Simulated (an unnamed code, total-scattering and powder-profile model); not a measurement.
## Cell from a noisy scan: CdCu2S2

Simulated profile: kinematic lines, pseudo-Voigt shape with a Gaussian part from the instrument and a Lorentzian part 0.9λ/(D cos θ) + 4ε tan θ from the sample; no absorption or asymmetry.

Set-up: Cu Kα1+Kα2 X-rays, λ = 1.5406 Å (Kα1); 10° to 75° in steps of 0.02°; instrument width H² = U tan²θ + V tan θ + W with U = 0.0183, V = -0.00216, W = 0.0112 deg²; strongest peak 10000 counts, Poisson noise, background 2 % of it at low angle. The phase is pure CdCu2S2. A made-up structure: cell and coordinates come from a PBEsol relaxation of a made-up starting structure. Peaks picked from the smoothed scan:

```tsv
2θ (°)	height	FWHM (°)
27.569	5.0	0.284
30.476	100.0	0.279
39.042	49.6	0.300
41.893	6.2	0.306
47.864	39.9	0.335
50.601	22.6	0.342
56.125	3.5	0.363
57.799	11.0	0.369
63.387	8.4	0.433
64.142	6.6	0.319
65.461	6.8	0.399
72.193	5.6	0.447
73.068	1.9	0.341
```

Picked widths are read at half the prominence, so those of peaks with close neighbours or at the end of the range are artefacts. Each line has a Kα2 partner, which isn't picked apart here.

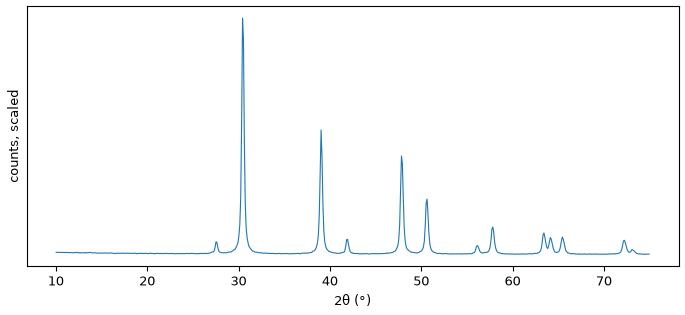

**Task.** Index the well-separated peaks and refine the cell.

On hexagonal axes (1/d² = 4(h² + hk + k²)/(3a²) + l²/c²) the peaks free of neighbours at other d are 30.476° = 101, 39.042° = 102, 41.893° = 003, 47.864° = 110, 50.601° = 013, 56.125° = 112, 57.799° = 201, 65.461° = 113, 72.193° = 203, 73.068° = 005. Least squares on the picked positions gives a = 3.7974 Å, c = 6.4678 Å, r.m.s. 0.0146° in 2θ. The other picked peaks are weak, overlap or lie at the end of the range, and are left out of the fit. Where Kα1 and Kα2 aren't resolved the maximum lies above the Kα1 position, which biases the cell low.

The simulation used a = 3.7996 Å, c = 6.4678 Å in P-3m1, with crystallites of 40 nm; 15 lines above 0.2 % of the strongest lie in the range and 13 maxima were picked. The fitted edges miss the true ones by up to 0.0022 Å.

In the true structure no condition holds for general hkl: the lattice is primitive. The space group sets no further condition on zones or rows. Absences alone leave P3, P-3, P312, P321, P3m1, P31m, P-31m, P-3m1, P6, P-6, P6/m, P622, P6mm, P-6m2, P-62m and P6/mmm; intensities must choose among them.

Measured cost: 24 s on 4 threads of Arm Neoverse V2, shared host (unnamed code, cell relaxation, PBEsol, spin-polarised, CdCu2S2, 5 atoms, k-mesh 8×8×4, cutoff 420 eV).

[Logs are printed without paths, hosts, clocks, repeated set-up lines and the standing remarks that a program may print on its own settings, such as how far it seeks lower states.]

[A formula made up here can match a known compound.]
